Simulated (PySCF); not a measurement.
## Single-point calculation of AlH$_{3}$SO

The run: single-point calculation of AlH$_{3}$SO. Method and program: BLYP/def2-TZVP, RKS (PySCF 2.14.0).

The geometry comes from this level: PBE0-D4/def2-TZVP.

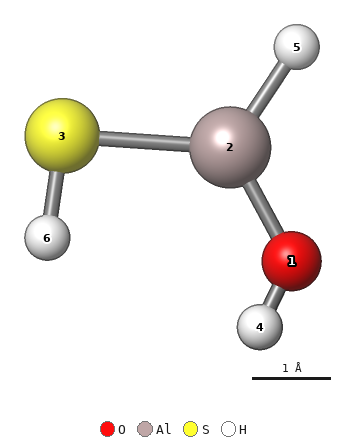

The structure (ball-and-stick view, seen on its broad side; atoms are numbered from 1 in the order of the input). Sticks mark near contacts. Bond lengths as drawn: Al–H 1.57 Å, Al–O 1.69 Å, Al–S 2.19 Å, H–O 0.95 Å and H–S 1.34 Å.

### Input file (calc.py)
```python
from pyscf import gto, dft

mol = gto.Mole()
mol.atom = [
    ('O', (-1.108900, -0.531100, -0.885000)),
    ('Al', (0.267100, 0.390800, -0.551000)),
    ('S', (1.228200, 0.385700, 1.412200)),
    ('H', (-1.564400, -1.105800, -0.273700)),
    ('H', (0.868700, 1.276400, -1.698100)),
    ('H', (0.351400, -0.480000, 1.949300)),
]
mol.charge = 0
mol.basis = 'def2-tzvp'
mol.max_memory = 1860
mol.verbose = 3
mol.build()

ks = dft.RKS(mol, xc='blyp')
ks.conv_tol = 1e-05
ks.grids.level = 4
ks.kernel()

etot = ks.e_tot
print('E(%s) = %.9f' % ('BLYP', etot))
```

Hardware: 1 thread of Arm Neoverse V1, 24 GiB of memory available, shared host.

Run as:
```bash
OMP_NUM_THREADS=1 python calc.py
```

### Output
```
converged SCF energy = -717.787796031562
E(BLYP) = -717.787796032
```

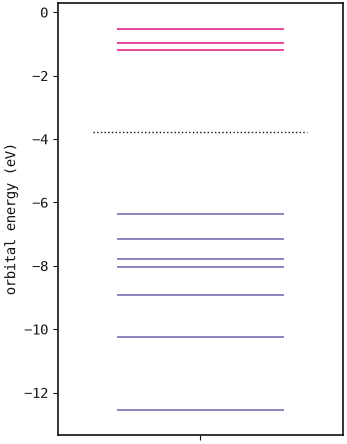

Orbital energies near the frontier; the dotted line parts filled from empty levels, and levels within 0.02 eV of each other stand side by side. Highest filled −6.38 eV, lowest empty −1.20 eV, 5.18 eV apart.

### Summary

- outcome: converged
- total energy: −717.787796 hartree
- basis functions: 123
- HOMO: −6.38 eV
- LUMO: −1.20 eV
- dipole moment: 1.67 D
- wall time: 12 s
- peak memory: 0.68 GiB
